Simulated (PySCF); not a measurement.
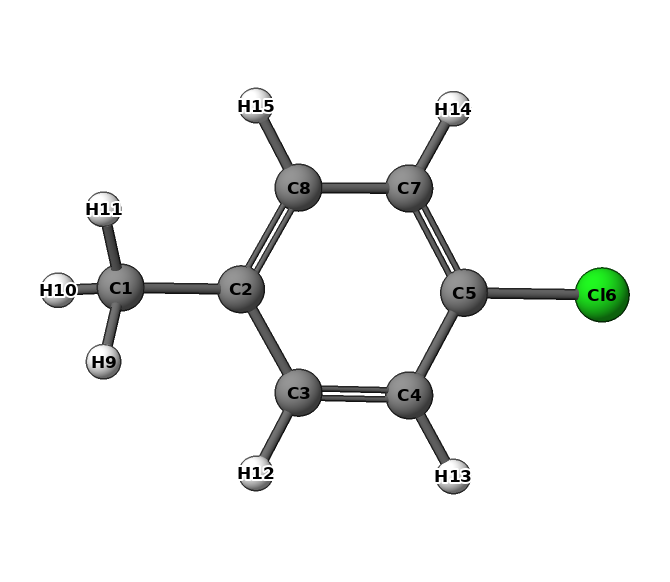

The questions are on IAO charges. The computed structure is the end point of a PBE0-D3(BJ)/def2-SVP optimisation. No frequency run is at hand to confirm it as a minimum. Properties computed with PBE0/pcSseg-1 in acetone (IEF-PCM) (PySCF 2.14.0).

Q: Which atom carries the highest charge (most positive or least negative)?

A: H13, H14 (0.17 e).

Q: And the lowest?

A: C1 (−0.42 e).

Give the IAO charges atom by atom.

```json
{"atom": "C1", "value (e)": "−0.42"}
{"atom": "C2", "value (e)": "0.01"}
{"atom": "C3", "value (e)": "−0.16"}
{"atom": "C4", "value (e)": "−0.17"}
{"atom": "C5", "value (e)": "−0.03"}
{"atom": "Cl6", "value (e)": "−0.05"}
{"atom": "C7", "value (e)": "−0.17"}
{"atom": "C8", "value (e)": "−0.16"}
{"atom": "H9", "value (e)": "0.15"}
{"atom": "H10", "value (e)": "0.16"}
{"atom": "H11", "value (e)": "0.15"}
{"atom": "H12", "value (e)": "0.16"}
{"atom": "H13", "value (e)": "0.17"}
{"atom": "H14", "value (e)": "0.17"}
{"atom": "H15", "value (e)": "0.16"}
```

Cost: the PBE0/pcSseg-1 NMR shielding run behind this (15 atoms in its input) took 60 s (wall time) on one thread (processor not recorded).
